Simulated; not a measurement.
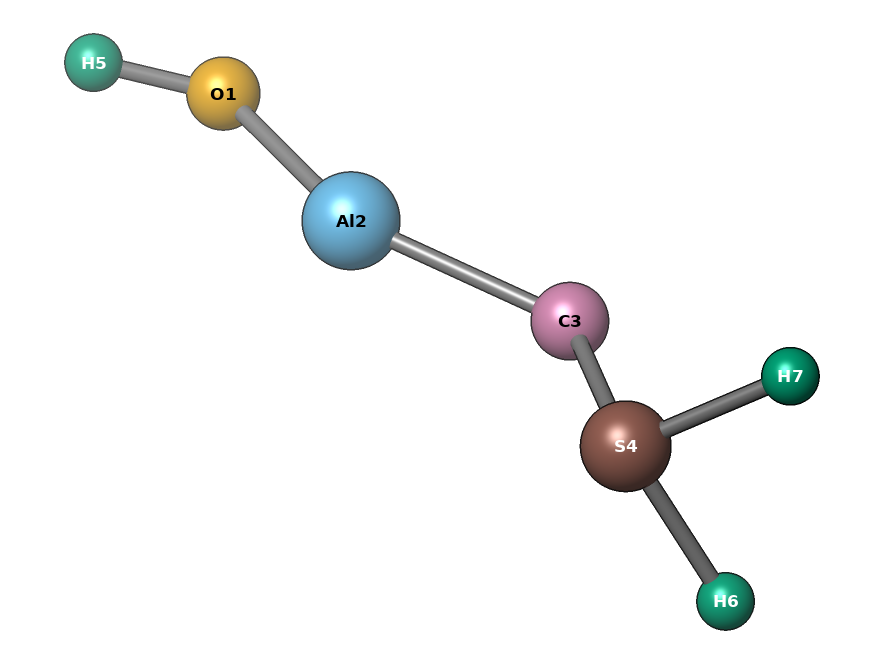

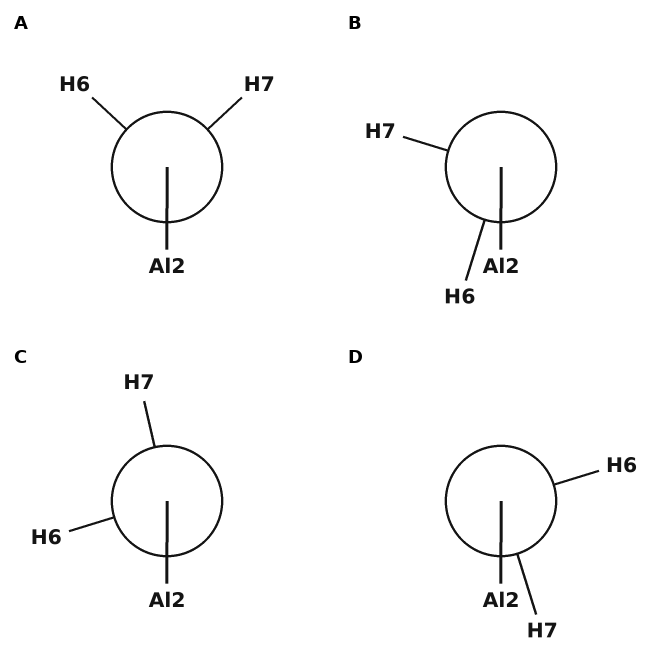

Distant atoms are faded towards the background colour. Bonds that would overlap in a projection are set slightly apart. Computed geometry: PBE0-D4/def2-TZVP optimisation. No frequency run is at hand to confirm it as a minimum.

Which Newman projection shows the view along C3–S4, with C3 in front?

Answer. A. The torsion angle Al2–C3–S4–H6 is 133°, anticlinal.

The PBE0-D4/def2-TZVP run behind this (7 atoms in its input) needed 15 s of wall time on 2 threads of Intel Xeon 6975P-C. The host was shared with other jobs. The program was a development build.
